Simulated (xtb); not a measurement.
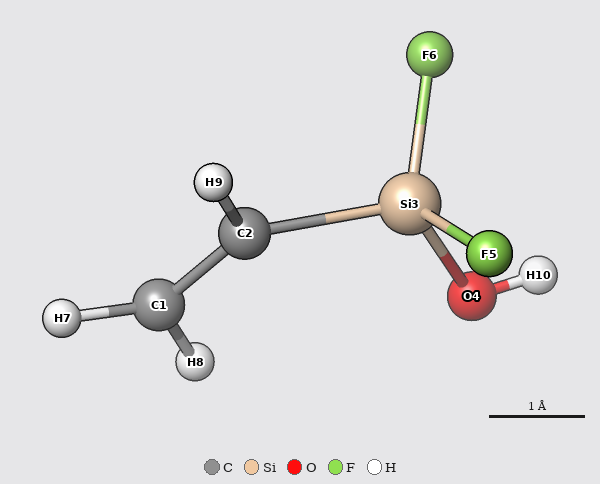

**Figure 1.** The structure as given in the input (ball-and-stick view, seen at a tilt; atoms are numbered from 1 in the order of the input).

## Geometry relaxation of C2H4F2OSi (part 1 of 3)

The run: geometry relaxation of C2H4F2OSi. Method and program: GFN-FF, ALPB solvent woctanol (xtb 6.7.1).

**The program's output**
```
* xtb version 6.7.1
   ID    Z sym.   atoms
    1    6 C      1, 2
    2   14 Si     3
    3    8 O      4
    4    9 F      5, 6
    5    1 H      7-10

           -------------------------------------------------
          |                Calculation Setup                |
           -------------------------------------------------

          program call               : xtb input.xyz --opt tight --dipole --chrg 0 --alpb woctanol reference --gfnff
          coordinate file            : input.xyz
          omp threads                :                     1

          ==================== Thresholds ====================
          CN  :   150.00000
          rep :   500.00000
          disp:  2500.00000
          HB1 :   250.00000
          HB2 :   450.00000

          Pauling EN used:
          Z : 1  EN :  2.20
          Z : 6  EN :  2.55
          Z : 8  EN :  3.44
          Z : 9  EN :  3.98
          Z :14  EN :  1.90
          electric field strengths (au): 0.000

           -------------------------------------------------
          |           Force Field Initialization            |
           -------------------------------------------------

          distances ...
          ----------------------------------------
          generating topology and atomic info file ...
          pair mat ...
          computing topology distances matrix with Floyd-Warshall algo ...
          making topology EEQ charges ...
          #fragments for EEQ constrain: 1
          ----------------------------------------
          generating topology and atomic info file ...
          pair mat ...
          computing topology distances matrix with Floyd-Warshall algo ...
          making topology EEQ charges ...
          #fragments for EEQ constrain: 1
          rings ...
          # BATM   42
          # H in HB   4

  atom   neighbors  erfCN metchar sp-hybrid imet pi  qest     coordinates
    1  C       3    2.77   0.00         2    0    1  -0.037   -1.822106   -2.904116    0.241101
    2  C       3    2.77   0.00         2    0    1  -0.053   -1.737605   -0.423187    0.251018
    3  Si      4    3.51   0.04         3    0    0   0.591    0.839598    1.811178   -0.185093
    4  O       2    1.91   0.00         3    0    0  -0.442    3.844568    0.449022   -0.429295
    5  F       1    0.98   0.00         0    0    0  -0.306    1.031142    3.400704    2.497135
    6  F       1    0.98   0.00         0    0    0  -0.306    0.230201    3.609313   -2.587035
    7  H       1    0.97   0.00         0    0    0   0.092   -3.491638   -4.067632    0.601090
    8  H       1    0.94   0.02         0    0    0   0.092    0.161124   -3.900075   -0.122647
    9  H       1    0.95   0.01         0    0    0   0.094   -3.624217    0.591855    0.747343
   10  H       1    1.00   0.01         0    0    0   0.274    4.841669    1.428374   -0.779006

          #atoms :   10
          #bonds :   9
          #angl  :   13
          #tors  :   15
          #nmol  :   1
          #optfrag :   1
           -------------------------------------------------
          |                   G F N - F F                   |
          |          A general generic force-field          |
          |                  Version 1.0.3                  |
           -------------------------------------------------
      * Solvation model:               ALPB
        Solvent                        woctanol
        Parameter file                 internal GFN-FF/ALPB
        Dielectric constant                9.8629E+00
        Reference state                gsolv=reference [X=1]
        Free energy shift                  4.3355E-04 Eh       2.7206E-01 kcal/mol
        Temperature                        2.9815E+02 K
        Density                            8.3000E-01 kg/L
        Solvent mass                       1.3023E+02 g/mol
        Interaction kernel             P16
        Born radius scaling (c1)           1.7093E+00
        Born radii integrator          GBOBC
        Born offset                        0.0000E+00 a0       0.0000E+00 AA
        H-bond correction              true
        Ion screening                  false
        Surface tension                    1.0000E-05 Eh       1.5569E+01 dyn/cm
        Grid points                               230 per atom
          Number of HB bonds (bound hydrogen)     27
          Number of HB bonds (unbound hydrogen)   13
          Number of XB bonds                      0

 E+G (total)                   0 d,  0 h,  0 min,  0.000 sec
 distance/D3 list               ...        0 min,  0.000 sec (  0.542%)
 non bonded repulsion           ...        0 min,  0.000 sec (  3.418%)
 dCN                            ...        0 min,  0.000 sec (  4.194%)
 EEQ energy and q               ...        0 min,  0.000 sec (  5.822%)
 D3                             ...        0 min,  0.000 sec (  5.160%)
 EEQ gradient                   ...        0 min,  0.000 sec (  5.312%)
 bonds                          ...        0 min,  0.000 sec (  4.572%)
 bend and torsion               ...        0 min,  0.000 sec (  8.335%)
 bonded ATM                     ...        0 min,  0.000 sec (  2.063%)
 HB/XB (incl list setup)        ...        0 min,  0.000 sec ( 15.342%)
 GBSA                           ...        0 min,  0.000 sec ( 44.169%)

         :::::::::::::::::::::::::::::::::::::::::::::::::::::
         ::                     SUMMARY                     ::
         :::::::::::::::::::::::::::::::::::::::::::::::::::::
         :: total energy              -1.338020043741 Eh    ::
         :: total w/o Gsolv           -1.310555175657 Eh    ::
         :: w/o Gsasa/hb/shift        -1.320331736745 Eh    ::
         :: gradient norm              0.652646003429 Eh/a0 ::
         ::.................................................::
         :: bond energy               -1.331503967283 Eh    ::
         :: angle energy               0.011736127539 Eh    ::
         :: torsion energy             0.000205534141 Eh    ::
         :: repulsion energy           0.163756499358 Eh    ::
         :: electrostat energy        -0.151142492415 Eh    ::
         :: dispersion energy         -0.004050818328 Eh    ::
         :: HB energy                 -0.000000565008 Eh    ::
         :: XB energy                  0.000000000000 Eh    ::
         :: bonded atm energy          0.000444506338 Eh    ::
         :: external energy            0.000000000000 Eh    ::
         :: -> Gsolv                  -0.027464868084 Eh    ::
         ::    -> Gborn               -0.009776561088 Eh    ::
         ::    -> Gsasa               -0.003576030128 Eh    ::
         ::    -> Ghb                 -0.014545828418 Eh    ::
         ::    -> Gshift               0.000433551549 Eh    ::
         :: add. restraining           0.000000000000 Eh    ::
         :: total charge              -0.000000000000 e     ::
         :::::::::::::::::::::::::::::::::::::::::::::::::::::

      -----------------------------------------------------------
     |                   =====================                   |
     |                        A N C O P T                        |
     |                   =====================                   |
     |               Approximate Normal Coordinate               |
     |                Rational Function Optimizer                |
      -----------------------------------------------------------

          ...................................................
          :                      SETUP                      :
          :.................................................:
          :   optimization level             tight          :
          :   max. optcycles                   200          :
          :   ANC micro-cycles                  20          :
          :   degrees of freedom                24          :
          :.................................................:
          :   RF solver                   davidson          :
          :   write xtbopt.log                true          :
          :   linear?                        false          :
          :   energy convergence         0.1000000E-05 Eh   :
          :   grad. convergence          0.8000000E-03 Eh/α :
          :   maximum RF displ.          1.0000000          :
          :   Hlow (freq-cutoff)         0.1000000E-01      :
          :   Hmax (freq-cutoff)         5.0000000          :
          :   S6 in model hess.         20.0000000          :
          ...................................................

generating ANC from exact Hessian ...
Using GFN-FF Lindh-Hessian
 Shifting diagonal of input Hessian by    8.3979072352661083E-003
 Lowest  eigenvalues of input Hessian
    0.000000    0.000000    0.000000    0.000000    0.000000    0.000000
    0.010000    0.015880    0.025684    0.027115    0.053952    0.087859
    0.095277    0.108367    0.158179    0.177518    0.186071    0.248178
 Highest eigenvalues
    1.313387    1.816951    1.914899    2.149288    2.271971    2.427597

........................................................................
.............................. CYCLE    1 ..............................
........................................................................
     iter. time                 ...        0 min,  0.000 sec
 * total energy  :    -1.3380200 Eh     change        0.0000000E+00 Eh
   gradient norm :     0.6526460 Eh/α   predicted     0.0000000E+00 (   0.00%)
   displ. norm   :     0.3008168 α      lambda       -0.1799338E+00
   maximum displ.:     0.2291352 α      in ANC's #24, #13, #23, ...

........................................................................
.............................. CYCLE    2 ..............................
........................................................................
     iter. time                 ...        0 min,  0.000 sec
 * total energy  :    -1.4158562 Eh     change       -0.7783617E-01 Eh
   gradient norm :     0.0868185 Eh/α   predicted    -0.9810805E-01 (  26.04%)
   displ. norm   :     0.1350065 α      lambda       -0.7702659E-02
   maximum displ.:     0.0727415 α      in ANC's #13, #4, #15, ...

........................................................................
.............................. CYCLE    3 ..............................
........................................................................
     iter. time                 ...        0 min,  0.000 sec
 * total energy  :    -1.4211438 Eh     change       -0.5287549E-02 Eh
   gradient norm :     0.0433524 Eh/α   predicted    -0.3921525E-02 ( -25.83%)
   displ. norm   :     0.1354682 α      lambda       -0.3346510E-02
   maximum displ.:     0.0865413 α      in ANC's #4, #15, #19, ...

........................................................................
.............................. CYCLE    4 ..............................
........................................................................
     iter. time                 ...        0 min,  0.000 sec
 * total energy  :    -1.4233343 Eh     change       -0.2190566E-02 Eh
   gradient norm :     0.0233017 Eh/α   predicted    -0.1703962E-02 ( -22.21%)
   displ. norm   :     0.1479081 α      lambda       -0.1396113E-02
   maximum displ.:     0.1211067 α      in ANC's #4, #12, #15, ...

........................................................................
.............................. CYCLE    5 ..............................
........................................................................
     iter. time                 ...        0 min,  0.000 sec
 * total energy  :    -1.4243023 Eh     change       -0.9680075E-03 Eh
   gradient norm :     0.0190794 Eh/α   predicted    -0.7133305E-03 ( -26.31%)
   displ. norm   :     0.1813408 α      lambda       -0.8793160E-03
   maximum displ.:     0.1338955 α      in ANC's #4, #3, #2, ...

........................................................................
.............................. CYCLE    6 ..............................
........................................................................
     iter. time                 ...        0 min,  0.000 sec
 * total energy  :    -1.4249375 Eh     change       -0.6351614E-03 Eh
   gradient norm :     0.0178896 Eh/α   predicted    -0.4541151E-03 ( -28.50%)
   displ. norm   :     0.2149252 α      lambda       -0.7083693E-03
   maximum displ.:     0.1722000 α      in ANC's #4, #3, #2, ...

........................................................................
.............................. CYCLE    7 ..............................
........................................................................
     iter. time                 ...        0 min,  0.000 sec
 * total energy  :    -1.4254329 Eh     change       -0.4953737E-03 Eh
   gradient norm :     0.0145400 Eh/α   predicted    -0.3705441E-03 ( -25.20%)
   displ. norm   :     0.1819440 α      lambda       -0.4677194E-03
   maximum displ.:     0.1438261 α      in ANC's #4, #3, #6, ...
```

Cost: the xtb run behind this (10 atoms in its input) took 0.02 s on one thread of Arm Neoverse V1. Command: `xtb input.xyz --opt tight --dipole --chrg 0 --alpb woctanol reference --gfnff | tee run.log`. The host was shared with other jobs.
